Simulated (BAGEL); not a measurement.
# Cl2 (chlorine): CASPT2(14,8)/6-31G(d) (density fitting with qzvpp-jkfit, spherical functions)

What is the energy change on altering one bond length of Cl2 (chlorine) at CASPT2(14,8)/6-31G* (density fitting with qzvpp-jkfit, spherical functions)? 

Program for the calculation: BAGEL 1.2.2.

4 further runs of the same task are left out: 1 that didn't finish, 3 set aside as unsound or not needed. Runs told in other sessions of the task aren't counted.

**1. Starting point**

Cl2 has 2 atoms, charge 0, and is taken as a singlet. SMILES: `ClCl`. The shape is that of a GFN2-xTB optimisation.

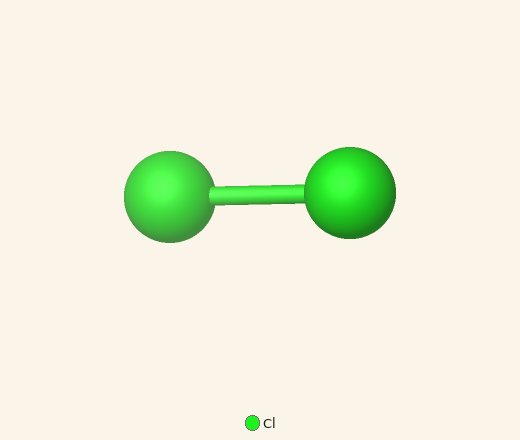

Viewed from a chosen angle; chlorine green.

**2. The energy at CASPT2(14,8)/6-31G(d) (density fitting with qzvpp-jkfit, spherical functions)**

File caspt2.json:

```json
{ "bagel" : [

{
  "title" : "molecule",
  "basis" : "6-31gs.json",
  "df_basis" : "qzvpp-jkfit",
  "angstrom" : true,
  "geometry" : [
    { "atom" : "Cl", "xyz" : [    0.859850,   -0.286310,    0.440860 ] },
    { "atom" : "Cl", "xyz" : [   -0.859850,    0.286310,   -0.440860 ] }
  ]
},
{ "title" : "hf" },
{ "title" : "casscf", "nstate" : 1, "nact" : 8, "nclosed" : 10, "maxiter" : 200, "natocc" : true },
{ "title" : "print", "file" : "orbitals.molden", "orbitals" : true },
{ "title" : "smith", "method" : "caspt2", "ms" : true, "xms" : true, "sssr" : true, "shift" : 0.0, "ncore" : 10 }

]}
```

The basis set 6-31G* is read from a file made from the Basis Set Exchange's data (not shown).

Started as:

```
BAGEL_NUM_THREADS=1 BAGEL caspt2.json > caspt2.out
```

What it wrote:

```text
* using 1 threads per process

  ===============================================================
  ===============================================================

  *** Geometry ***

  { "atom" : "Cl", "xyz" : [      1.624881,     -0.541047,      0.833105 ] },
  { "atom" : "Cl", "xyz" : [     -1.624881,      0.541047,     -0.833105 ] },

  Number of auxiliary basis functions:      256

  Since a DF basis is specified, we compute 2- and 3-index integrals:
    o Being stored without compression. Storage requirement is 0.003 GB

  Number of basis functions:       36
  Number of electrons      :       34

    * METHOD: MOLECULE                             0.04

  *** RHF ***

  === Nuclear Repulsion ===
    75.8738341152

      * DIIS with orbital gradients will be used.

[... 6 lines left out ...]
    * SCF iteration converged.
[... 1 line left out ...]
    * Permanent dipole moment:
[... 22 lines left out ...]
    * Second-order optimization converged. *
[... 11 lines left out ...]
     * ci vector, state   0, <S^2> = 0.0000
       2222222.     0.9857191810
       222222.2    -0.1598740905

    * METHOD: CASSCF                               0.39

    * METHOD: PRINT                                0.00

  === SMITH program ===

    * freezing 10 orbitals

    * Approximate memory requirement for SMITH calulation per MPI process:
      o Storage requirement for T-amplitude, lambda, and residual is 0.00 GB
      o Storage requirement for MO integrals is 0.00 GB
    * Calculating and saving rdm4f

    * Zeroth order energy : state  0       -9.6908030244

    * CASPT2 iteration is performed using redundant basis

      ---- iteration ----

        0    -0.23456170     0.00582927      0.11
        1    -0.23488352     0.00031093      0.11
        2    -0.23488528     0.00001459      0.10
        3    -0.23488528     0.00000105      0.11
        4    -0.23488528     0.00000006      0.11

      -------------------

    * CASPT2 energy : state  0     -919.1702422357
        reference weight              0.9231474189

    * METHOD: SMITH                                1.08

  ===============================================================
```

It took 1.9 s on 1 thread of Arm Neoverse V2, shared host; peak memory 0.14 GiB.

**3. The distorted shape at the same level**

File input.json:

```json
{ "bagel": [

{
  "title": "molecule",
  "basis": "6-31gs.json",
  "df_basis": "qzvpp-jkfit",
  "angstrom": true,
  "geometry": [
    { "atom": "Cl", "xyz": [       1.117844,      -0.372216,       0.573138 ] },
    { "atom": "Cl", "xyz": [      -0.859850,       0.286310,      -0.440860 ] }
  ]
},

{
  "title": "hf"
},

{
  "title": "casscf",
  "nstate": 1,
  "nact": 8,
  "nclosed": 10,
  "maxiter": 200,
  "natocc": true
},

{
  "title": "print",
  "file": "orbitals.molden",
  "orbitals": true
},

{
  "title": "smith",
  "method": "caspt2",
  "ms": true,
  "xms": true,
  "sssr": true,
  "shift": 0.0,
  "ncore": 10
}

]}
```

The basis set 6-31G* is read from a file made from the Basis Set Exchange's data (not shown).

Started as:

```
BAGEL_NUM_THREADS=1 BAGEL input.json > input.out
```

What it wrote:

```text
* using 1 threads per process

  ===============================================================
  ===============================================================

  *** Geometry ***

  { "atom" : "Cl", "xyz" : [      2.112419,     -0.703386,      1.083074 ] },
  { "atom" : "Cl", "xyz" : [     -1.624881,      0.541047,     -0.833105 ] },

  Number of auxiliary basis functions:      256

  Since a DF basis is specified, we compute 2- and 3-index integrals:
    o Being stored without compression. Storage requirement is 0.003 GB

  Number of basis functions:       36
  Number of electrons      :       34

    * METHOD: MOLECULE                             0.04

  *** RHF ***

  === Nuclear Repulsion ===
    65.9759458270

      * DIIS with orbital gradients will be used.

[... 6 lines left out ...]
    * SCF iteration converged.
[... 1 line left out ...]
    * Permanent dipole moment:
[... 22 lines left out ...]
    * Second-order optimization converged. *
[... 11 lines left out ...]
     * ci vector, state   0, <S^2> = 0.0000
       2222222.    -0.9628633713
       222222.2     0.2641766808

    * METHOD: CASSCF                               0.30

    * METHOD: PRINT                                0.00

  === SMITH program ===

    * freezing 10 orbitals

    * Approximate memory requirement for SMITH calulation per MPI process:
      o Storage requirement for T-amplitude, lambda, and residual is 0.00 GB
      o Storage requirement for MO integrals is 0.00 GB
    * Calculating and saving rdm4f

    * Zeroth order energy : state  0       -9.4193529307

    * CASPT2 iteration is performed using redundant basis

      ---- iteration ----

        0    -0.23065425     0.00398451      0.11
        1    -0.23081249     0.00014752      0.11
        2    -0.23081294     0.00000667      0.11
        3    -0.23081294     0.00000031      0.10

      -------------------

    * CASPT2 energy : state  0     -919.1575780570
        reference weight              0.9230271352

    * METHOD: SMITH                                1.16

  ===============================================================
```

It took 1.8 s on 1 thread of Arm Neoverse V2, shared host; peak memory 0.14 GiB.

**4. Results**

Level: CASPT2(14,8)/6-31G* (density fitting with qzvpp-jkfit, spherical functions), 10 core orbitals frozen.

```
                                                           quantity          value
                                          first shape: total energy  -919.17024 Eh
                                      distorted shape: total energy  -919.15758 Eh
energy change with the Cl1–Cl2 bond stretched from 2.016 to 2.318 Å       0.345 eV
```

With the Cl1–Cl2 bond stretched from 2.016 to 2.318 Å the energy rises by 0.34 eV (7.9 kcal/mol). The first shape isn't relaxed at this level, so the change isn't measured from a minimum.
